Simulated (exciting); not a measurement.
# O K-edge absorption of LuTlO2, all-electron BSE

Aim: the O K absorption edge of LuTlO2 with the electron–hole interaction treated explicitly, and what each term of the kernel does.

Main program and level: exciting sodium; X-ray absorption, core-level Bethe-Salpeter equation, exchange and statically screened direct term, Tamm-Dancoff, all-electron LAPW+lo LDA.

## 1. The starting structure

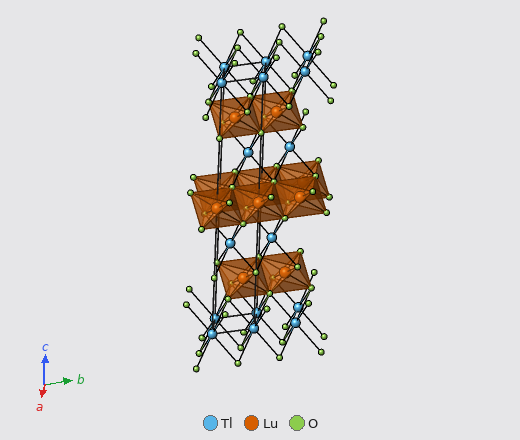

The starting structure, seen slightly off an axis (thallium blue, lutetium orange, oxygen green). 1×2×1 cells are drawn. This picture shows the conventional cell, with its axes. Some periodic images of atoms are drawn too.

Coordinates:

```xyz
4
Lattice="1.7030 0.9832 6.5062 -1.7030 0.9832 6.5062 0.0000 -1.9664 6.5062" Properties=species:S:1:pos:R:3 pbc="T T T"
Tl    0.0000    0.0000    0.0000
Lu    0.0000    0.0000    9.7592
O     0.0000    0.0000    4.3416
O     0.0000    0.0000   15.1769
```

Differences between curves are given as r.m.s. difference over r.m.s. height.

## 2. Ground state

The species files are the program's own, with muffin-tin radii set in the input.

input.xml reads:

```
<input>
  <title>LuTlO2</title>
  <structure speciespath="." autormt="false" epslat="1.0e-5">
    <crystal>
      <basevect>3.2181884881 1.8580219899 12.2948707203</basevect>
      <basevect>-3.2181884881 1.8580219899 12.2948707203</basevect>
      <basevect>0.0000000000 -3.7160439798 12.2948707203</basevect>
    </crystal>
    <species speciesfile="Tl.xml" rmt="2.300">
      <atom coord="0.0000000000 0.0000000000 0.0000000000"/>
    </species>
    <species speciesfile="Lu.xml" rmt="2.240">
      <atom coord="0.5000000000 0.5000000000 0.5000000000"/>
    </species>
    <species speciesfile="O.xml" rmt="1.880">
      <atom coord="0.2224370000 0.2224370000 0.2224370000"/>
      <atom coord="0.7775630000 0.7775630000 0.7775630000"/>
    </species>
  </structure>
  <groundstate do="fromscratch" xctype="LDA_PW" ngridk="4 4 4" rgkmax="7" gmaxvr="14" nempty="8" swidth="0.001" maxscl="100" epsengy="1e-5"/>
</input>
```

The run is started by

```sh
> OMP_NUM_THREADS=1 mpirun -n 4 exciting
```

The log of the run:

```text
EXCITING SODIUM started
********************************************************************************
* Ground-state run starting from atomic densities                              *
********************************************************************************
+ Starting initialization                                                      +
 Lattice vectors (cartesian) :
      3.2181884881      1.8580219899     12.2948707203
     -3.2181884881      1.8580219899     12.2948707203
      0.0000000000     -3.7160439798     12.2948707203
 Reciprocal lattice vectors (cartesian) :
      0.9761990838      0.5636088038      0.1703470618
     -0.9761990838      0.5636088038      0.1703470618
      0.0000000000     -1.1272176076      0.1703470618
 Unit cell volume                           :     441.1004933257
 Brillouin zone volume                      :       0.5623439946
 Species :    1 (Tl)
     parameters loaded from                 :    Tl.xml
     name                                   :    thallium
     nuclear charge                         :     -81.00000000
     electronic charge                      :      81.00000000
     atomic mass                            :  372567.96410000
     muffin-tin radius                      :       2.30000000
     # of radial points in muffin-tin       :     600
     atomic positions (lattice) :
       1 :   0.00000000  0.00000000  0.00000000
 Species :    2 (Lu)
     parameters loaded from                 :    Lu.xml
     name                                   :    lutetium
     nuclear charge                         :     -71.00000000
     electronic charge                      :      71.00000000
     atomic mass                            :  318945.32950000
     muffin-tin radius                      :       2.24000000
     # of radial points in muffin-tin       :     600
     atomic positions (lattice) :
       1 :   0.50000000  0.50000000  0.50000000
 Species :    3 (O)
     parameters loaded from                 :    O.xml
     name                                   :    oxygen
     nuclear charge                         :      -8.00000000
     electronic charge                      :       8.00000000
     atomic mass                            :   29165.12203000
     muffin-tin radius                      :       1.88000000
     # of radial points in muffin-tin       :     250
     atomic positions (lattice) :
       1 :   0.22243700  0.22243700  0.22243700
       2 :   0.77756300  0.77756300  0.77756300
 Total number of atoms per unit cell        :       4
 Spin treatment                             :    spin-unpolarised
 Number of Bravais lattice symmetries       :      12
 Number of crystal symmetries               :      12
 k-point grid                               :       4    4    4
 Total number of k-points                   :      13
 k-point set is reduced with crystal symmetries
 R^MT_min * |G+k|_max (rgkmax)              :       7.00000000
 Species with R^MT_min                      :       3 (O)
 Maximum |G+k| for APW functions            :       3.72340426
 Maximum |G| for potential and density      :      14.00000000
 G-vector grid sizes                        :      60    60    60
 Total number of G-vectors                  :   20431
 Maximum angular momentum used for
     APW functions                          :       8
     computing H and O matrix elements      :       8
     potential and density                  :       8
     inner part of muffin-tin               :       2
 Total nuclear charge                       :    -168.00000000
 Total electronic charge                    :     168.00000000
 Total core charge                          :     112.00000000
 Total valence charge                       :      56.00000000
 Number of empty states                     :       8
 Total number of valence states             :      37
 Maximum Hamiltonian size                   :     444
 Maximum number of plane-waves              :     399
 Total number of local-orbitals             :      45
 Exchange-correlation type                  :       3
     Perdew-Wang, Phys. Rev. B 45, 13244 (1992)
 Smearing scheme                            :    Gaussian
 Smearing width                             :       0.00100000
 Using multisecant Broyden potential mixing
+ Ending initialization                                                        +
********************************************************************************
* Groundstate module started                                                   *
********************************************************************************
 Output level for this task is set to normal
+ Self-consistent loop started                                                 +
 Density and potential initialised from atomic data
+ SCF iteration number :    1                                                  +
 Total energy                               :    -34974.24293543
 _______________________________________________________________
 Fermi energy                               :         0.22751818
 Kinetic energy                             :     39904.91430722
 Coulomb energy                             :    -74198.34626189
 Exchange energy                            :      -663.85039828
 Correlation energy                         :       -16.96058248
 DOS at Fermi energy (states/Ha/cell)       :         0.00000000
 Electron charges :
     core                                   :       112.00000000
     core leakage                           :         0.00077692
     valence                                :        56.00000000
     interstitial                           :         4.95383443
     charge in muffin-tin spheres :
                  atom     1    Tl          :        78.12516316
                  atom     2    Lu          :        67.94105826
                  atom     3     O          :         8.48997207
                  atom     4     O          :         8.48997207
     total charge in muffin-tins            :       163.04616557
     total charge                           :       168.00000000
 Estimated fundamental gap                  :         0.09643735
        valence-band maximum at    3      0.5000  0.0000  0.0000
     conduction-band minimum at   13      0.5000  0.5000  0.5000
[... further iterations ...]
| Convergence targets achieved. Performing final SCF iteration                 +
 Total energy                               :    -34999.70389602
 _______________________________________________________________
 Fermi energy                               :         0.22334455
 Kinetic energy                             :     39884.28246535
 Coulomb energy                             :    -74203.52245515
 Exchange energy                            :      -663.52540118
 Correlation energy                         :       -16.93850504
 DOS at Fermi energy (states/Ha/cell)       :         0.00000000
 Electron charges :
     core                                   :       112.00000000
     core leakage                           :         0.00075869
     valence                                :        56.00000000
     interstitial                           :         5.75730823
     charge in muffin-tin spheres :
                  atom     1    Tl          :        78.35704650
                  atom     2    Lu          :        68.18338787
                  atom     3     O          :         7.85112870
                  atom     4     O          :         7.85112870
     total charge in muffin-tins            :       162.24269177
     total charge                           :       168.00000000
 Estimated fundamental gap                  :         0.03555215
        valence-band maximum at   13      0.5000  0.5000  0.5000
     conduction-band minimum at    7      0.5000  0.5000  0.0000
+ Self-consistent loop stopped                                                 +
 STATE.OUT is written
********************************************************************************
* Groundstate module stopped                                                   *
********************************************************************************
 Total time spent (seconds)                 :        74.24
- CAUTION! Warnings have been written in file WARNING.OUT !                    -
| EXCITING SODIUM stopped                                                      =
```

Wall time 76 s (4 MPI ranks of Intel Xeon at 2.70GHz, shared host).

The warnings file holds hints only, no warning.

The mesh shows a gap of 0.97 eV. Core levels (Dirac, from the valence top):

```csv
atom,level,energy (eV)
O,1s1/2,-500.4
```

## 3. A richer basis for the empty states

Each species file gets more local orbitals, built from u and its energy derivative at 0.15 Ha and u at 0.9 Ha.

input.xml is that of step 2.

SPECIES.xml, added lines reads:

```
<lo l="L">  <!-- L = 0, 1, 2, and 3 from Cs on -->
  <wf matchingOrder="0" trialEnergy="0.1500" searchE="false"/>
  <wf matchingOrder="1" trialEnergy="0.1500" searchE="false"/>
  <wf matchingOrder="0" trialEnergy="0.9000" searchE="false"/>
</lo>
```

The run is started by

```sh
> OMP_NUM_THREADS=1 mpirun -n 4 exciting
```

The log of the run:

```text
EXCITING SODIUM started
********************************************************************************
* Ground-state run starting from atomic densities                              *
********************************************************************************
+ Starting initialization                                                      +
[... lattice and species ...]
 Spin treatment                             :    spin-unpolarised
 Number of Bravais lattice symmetries       :      12
[...]
+ Self-consistent loop stopped                                                 +
 STATE.OUT is written
********************************************************************************
* Groundstate module stopped                                                   *
********************************************************************************
 Total time spent (seconds)                 :        94.12
- CAUTION! Warnings have been written in file WARNING.OUT !                    -
| EXCITING SODIUM stopped                                                      =
[key lines of the parts left out:]
Total energy                               :    -34999.70554693
Fermi energy                               :         0.22356214
```

Wall time 96 s (4 MPI ranks).

Against the first ground state the total energy moves by -11 meV an atom and the gap by -0.01 eV.

(Continued in part 2 of 3.)

[Banner, clock and machine lines of the logs are left out without a mark of their own.]

[Logs are printed without paths, hosts, clocks, repeated set-up lines and the standing remarks that a program may print on its own settings, such as how far it seeks lower states.]

[Hosts, paths, dates, database ids (printed as entryN), source tags and the programs' standing remarks are cut or masked in the printed files.]
